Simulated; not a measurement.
F$_{2}$H$_{2}$NOSi (SMILES N[Si]([O])(F)F) (doublet)

The calculation's input:

```
crystal:
  periodic: [false, false, false]
  atoms:
    - symbol: F
      position_ang: [2.914376, 0.168324, 0.410388]
    - symbol: F
      position_ang: [2.127400, 2.604995, 0.466552]
    - symbol: "N"
      position_ang: [0.358608, 0.705269, -0.314257]
    - symbol: O
      position_ang: [2.263966, 1.358517, -1.932929]
    - symbol: Si
      position_ang: [1.998999, 1.236043, -0.339630]
    - symbol: H
      position_ang: [-0.388652, 1.351215, -0.545039]
    - symbol: H
      position_ang: [0.127690, -0.246082, -0.579832]
basis:
  gaussian: {orbitals: def2-TZVPD}
total_charge: 0
magnetization: {spin_polarized: true, initial_magnetization: 1}
hamiltonian: {xc: {name: PBE0}}
output: {forces: true, orbitals: {seedname: orbitals}}
```

Run with:

```sh
dft run input.yaml --threads 1 --pin off --max-ram 2610MiB --events-out events.jsonl --progress --plain --runs-dir runs
```

Geometry: B3LYP/6-31G*.

These are results of an electronic-structure code, isolated molecule in a Gaussian basis; Kohn-Sham density functional theory, functional PBE0, not measurements.

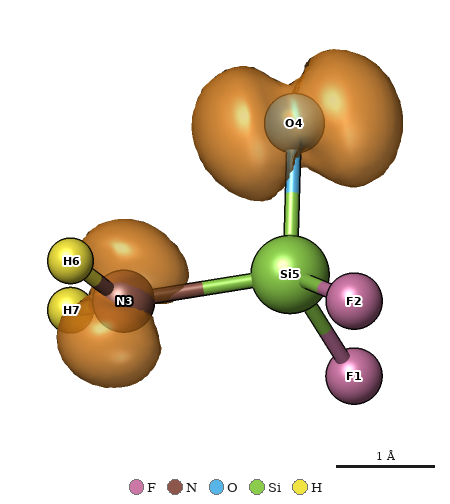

Figure 1. Isosurface of the spin density at +0.06 e/Å³ (orange), seen from one side.

### Which atoms carry the spin?

The unpaired spin (1 electron) lies mostly on O4 (about 0.7) and N3 (about 0.2), in electrons by Hirshfeld's partition.

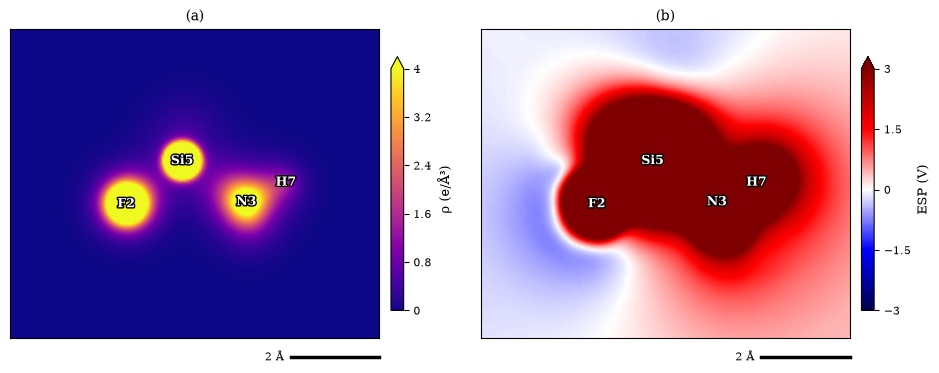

Figure 2. (a) electron density; (b) molecular electrostatic potential on the plane of atoms F2, Si5 and N3.

### Interpret the plot.

Atoms in the plane: F, N, Si and H. Si–F (1.59 Å): ρ at the midpoint is about 1.2 e/Å³. Si–N (1.72 Å): ρ at the midpoint is about 1.1 e/Å³. N–H (1.01 Å): ρ is about 2.9 e/Å³ halfway. In this plane, outside the dense part of the molecule, the potential is most negative (−0.7 V) near F2.

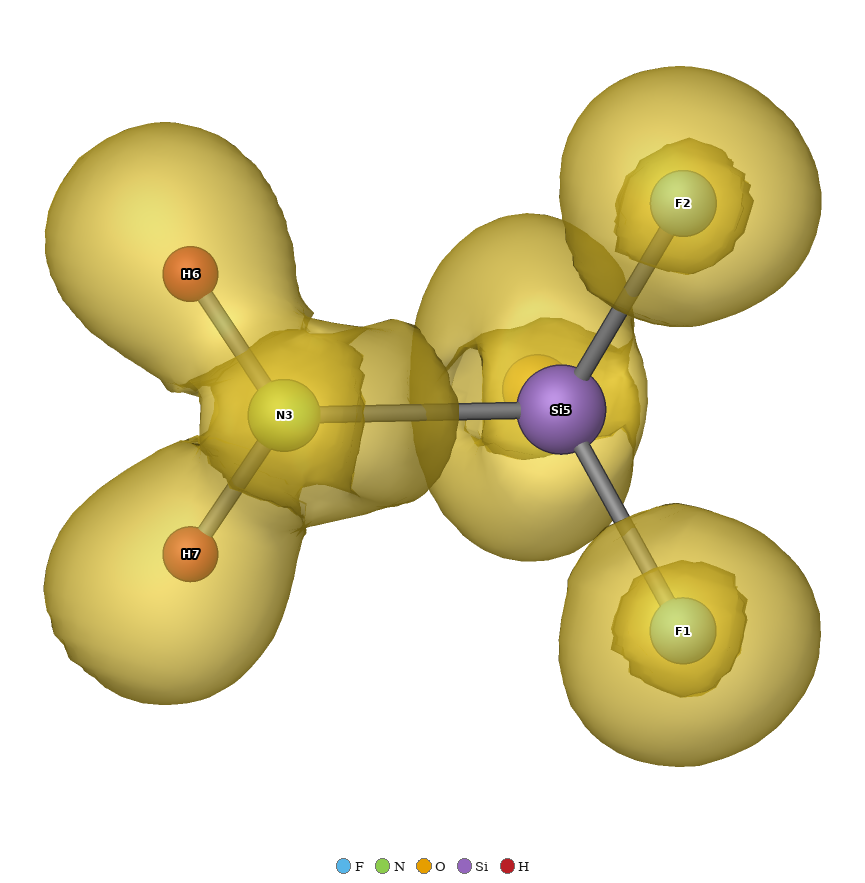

Figure 3. Isosurface of the electron localisation function at 0.75 (yellow), seen across its widest extent. Core shells and regions of very low density are left out.

### What do the ELF domains correspond to?

At this value the surface marks out two regions wrapped around F (its lone pairs, merged into a ring or cap), one region wrapped around O (its lone pairs, merged into a ring or cap) and one joined region spread over several atoms (H, N), in which their bonds and any lone pairs are merged. Along the contacts the grid gives the following. Si–F (1.59 Å): the ELF peaks at about 0.85 in the valence shell of F, 0.6 Å from its nucleus, and is about 0.55 at the midpoint. Si–O (1.62 Å): the ELF peaks at about 0.90 between the atoms, as expected for a short, strongly polar bond.

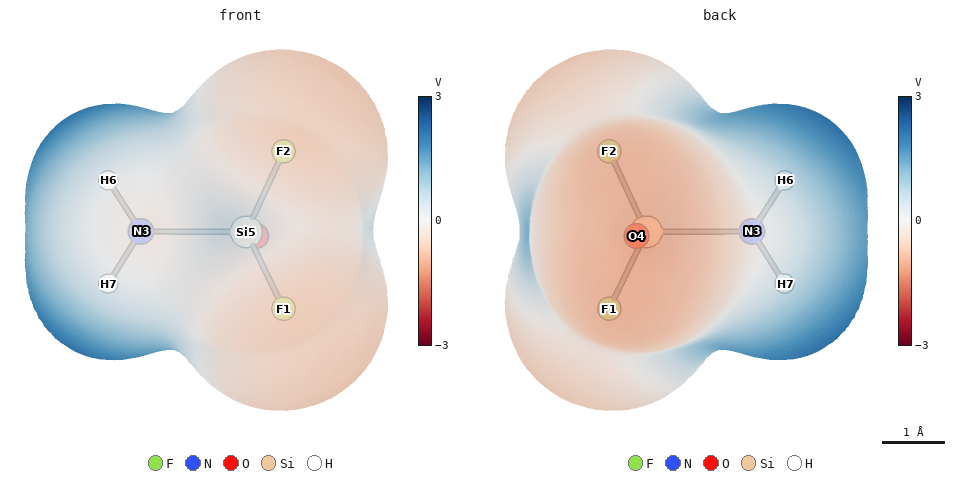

Figure 4. The electrostatic potential painted on the density surface at 0.001 e/bohr³, seen from the front and from behind; red is negative and blue positive.

### Which sites attract a positive test charge, and which a negative one?

A positive charge is drawn to the negative regions and a negative charge to the positive ones. The most negative region (about −1.2 V) lies over O4, the most positive (about +2.1 V) over H6 and H7. O4 is a likely acceptor of a hydrogen bond.

### What dipole moment does the calculation give?

Its dipole moment is 3.02 D.

The run behind this (7 atoms in its input) took 17 s (wall time) on one thread of Intel Xeon 6975P-C (Granite Rapids). The host was shared with other jobs. The program was a development build.
